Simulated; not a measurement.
# Relaxing 43CaO–43SiO₂–14Al₂O₃ (mol %) glass with density-functional theory

A 43CaO–43SiO₂–14Al₂O₃ (mol %) glass at 2.83 g/cm³. 120 atoms were melted at 4500 K with the pair potential of Pedone and co-workers (2006) and cooled to 300 K at 10 K/ps. After that the atoms were relaxed with PBE in the fixed cell. The plots compare the cell that the potential left with the relaxed one, as smoothed shares.

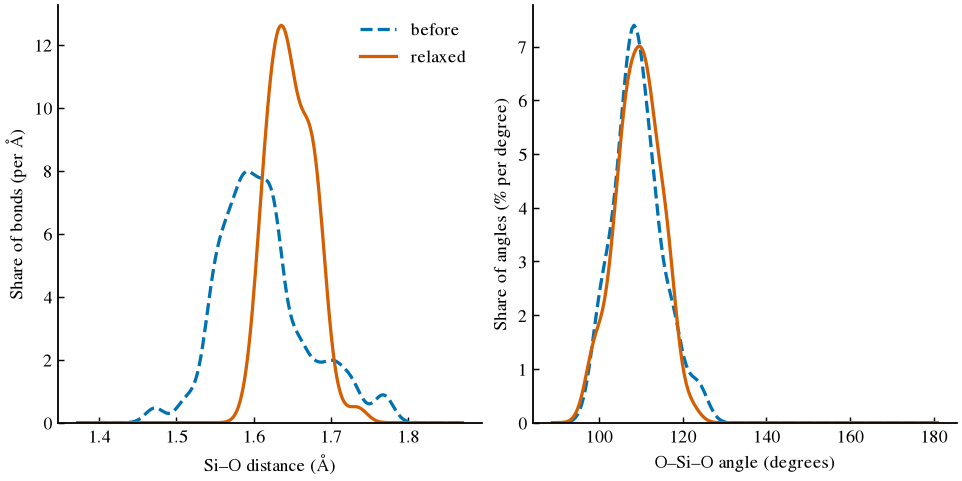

The mean Si–O bond goes from 1.611 to 1.648 Å, and its spread from 0.058 to 0.028 Å. The O–Si–O angles average 109.3° before and 109.4° after, with standard deviations of 5.8° and 5.2°. The relaxation frees 103 meV per atom; the start was a snapshot at 300 K, so about 39 meV of it is heat, and part of the first spread is thermal motion. No Si atom changes its number of O neighbours.

Values given without a source come from calculations.

What the underlying runs cost (PBE, Ca3Al2Si3O12, 120 atoms, k-mesh 1×1×1, cutoff 420 eV), all on 4 threads of Arm Neoverse V2, shared host:

| run | wall time |
| --- | --- |
| SCF | 17 s |
| relaxation of atoms | 3.1 min |
